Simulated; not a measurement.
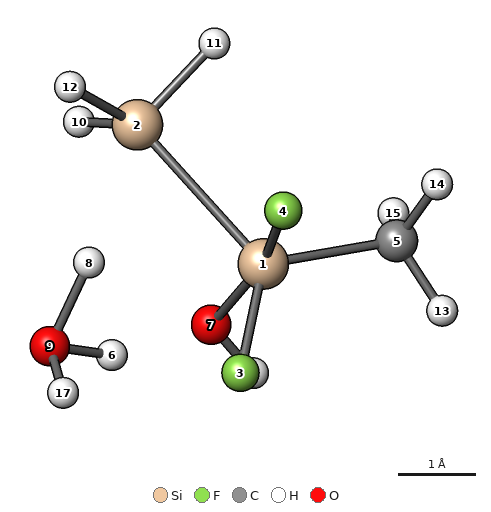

This is the input geometry for a constrained relaxation of CH10F2O2Si2. The picture is a ball-and-stick view, seen face on.

The reaction that was planned forms Si1–O7, H6–O9, Si2–H8 and breaks Si1–Si2, H6–O7, H8–O9 (atoms numbered from 1 in input order).

Method: RKS PBE0-D4/def2-SVP.

The input:
```yaml
crystal:
  periodic: [false, false, false]
  atoms:
    - {symbol: Si, position_ang: [-0.448400, 0.566300, 0.064700]}
    - {symbol: Si, position_ang: [1.567100, -0.220200, -1.120700]}
    - {symbol: F, position_ang: [-2.002200, 0.149600, -0.321200]}
    - {symbol: F, position_ang: [-0.545300, 1.719800, -1.147800]}
    - {symbol: C, position_ang: [-0.159700, 1.765300, 1.507300]}
    - {symbol: H, position_ang: [-0.722900, -1.930700, 0.059400]}
    - {symbol: O, position_ang: [-0.377100, -0.953400, 1.051400]}
    - {symbol: H, position_ang: [-0.065200, -1.251100, -1.242900]}
    - {symbol: O, position_ang: [-0.795100, -2.224400, -0.969700]}
    - {symbol: H, position_ang: [2.286000, -1.389100, -0.590300]}
    - {symbol: H, position_ang: [2.397100, 0.926900, -0.742600]}
    - {symbol: H, position_ang: [1.673300, -0.255600, -2.588100]}
    - {symbol: H, position_ang: [-1.062900, 1.900700, 2.096600]}
    - {symbol: H, position_ang: [0.136700, 2.739700, 1.136700]}
    - {symbol: H, position_ang: [0.617400, 1.404000, 2.173100]}
    - {symbol: H, position_ang: [-0.815000, -0.964500, 1.901400]}
    - {symbol: H, position_ang: [-1.683800, -1.983500, -1.267200]}
basis:
  gaussian: {orbitals: def2-SVP}
hamiltonian: {xc: pbe0, dispersion: d4}
relax: {f_tol: 0.04, max_steps: 150, escape_saddle: false, constraints: [{distance: [0, 6]}, {distance: [5, 8]}, {distance: [1, 7]}, {distance: [0, 1]}, {distance: [5, 6]}, {distance: [7, 8]}]}
```

Launched with:
```bash
dft run in.yaml --threads 4 --pin off --events-out ev --progress --plain --max-ram 46080MiB --backend cuda --devices 0, --max-vram 37GiB
```

> Predict the outcome.

The largest move after the best rigid fit is that of H14, 0.62 Å. Largest moves by element: H 0.62 Å, F 0.41 Å, C 0.12 Å, O 0.11 Å, Si 0.11 Å. Near-neighbour distances that change, for instance: Si1–H8 2.271 → 2.160 Å, Si1–C5 1.898 → 1.870 Å, Si2–H10 1.471 → 1.498 Å, Si2–H12 1.472 → 1.488 Å. Among the angles between lasting bonds that change: Si1–Si2–H11 95.1° → 82.4°, Si2–Si1–F4 85.4° → 76.1°, F3–Si1–F4 87.2° → 94.6°. Among other motions, groups turn about Si1–C5 by about 35°. Over 15 accepted moves (16 points after the start) the energy falls by 6.88 kcal/mol. The largest force component left free by the constraints goes from 0.78 to 0.0074 eV/Å. The line search rejected the trial step at point 8 of the run, counted from 0. The forces were under the threshold at step 13 (counted from 0), but the run went on from there.

History of the run:

| step | E − E(0), kcal/mol | largest force component, eV/Å | note |
| --- | --- | --- | --- |
| 0 | 0.00 | 0.7837 |  |
| 1 | -4.79 | 0.3355 |  |
| 2 | -5.58 | 0.1703 |  |
| 3 | -5.93 | 0.1425 |  |
| 4 | -6.22 | 0.2560 |  |
| 5 | -6.28 | 0.1747 |  |
| 6 | -6.51 | 0.1578 |  |
| 7 | -6.63 | 0.1035 |  |
| 8 | -6.37 | 0.2119 | rejected |
| 9 | -6.71 | 0.0411 |  |
| 10 | -6.77 | 0.0483 |  |
| 11 | -6.79 | 0.1363 |  |
| 12 | -6.82 | 0.0680 |  |
| 13 | -6.85 | 0.0291 |  |
| 14 | -6.86 | 0.1231 |  |
| 15 | -6.87 | 0.0490 |  |
| 16 | -6.88 | 0.0074 |  |

The structure at the end:

```xyz
17

Si   -0.3993    0.5474    0.0133
Si    1.5793   -0.3153   -1.1812
F    -1.9522    0.1854   -0.4527
F    -0.1484    1.6666   -1.2130
C    -0.2629    1.7493    1.4388
H    -0.7470   -1.9304    0.1386
O    -0.2981   -0.9284    1.0622
H    -0.1074   -1.2610   -1.1305
O    -0.8745   -2.2136   -0.8881
H     2.2325   -1.6424   -0.9446
H     2.2948    0.6552   -0.2891
H     1.7448    0.0943   -2.6020
H    -0.9527    1.4936    2.2591
H    -0.4779    2.7722    1.1012
H     0.7594    1.7350    1.8495
H    -0.6645   -0.8117    1.9468
H    -1.7260   -1.7962   -1.1084
```

The end point in the same view:

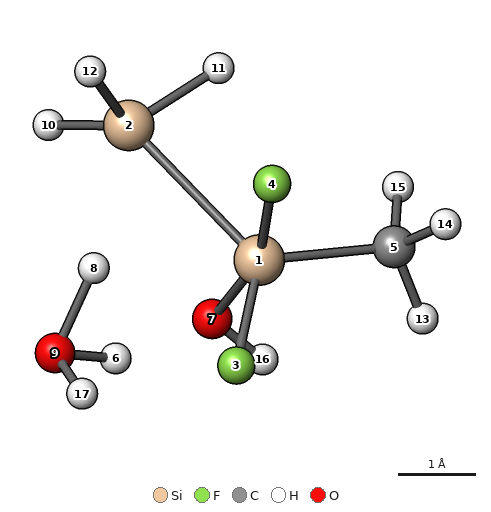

The PBE0-D4/def2-SVP run behind this (17 atoms in its input) needed 22 s (wall time) on one NVIDIA H100 GPU, with 4 threads of AMD EPYC 7R13. The host and GPU were shared, so the time is rough. The program was a development build.
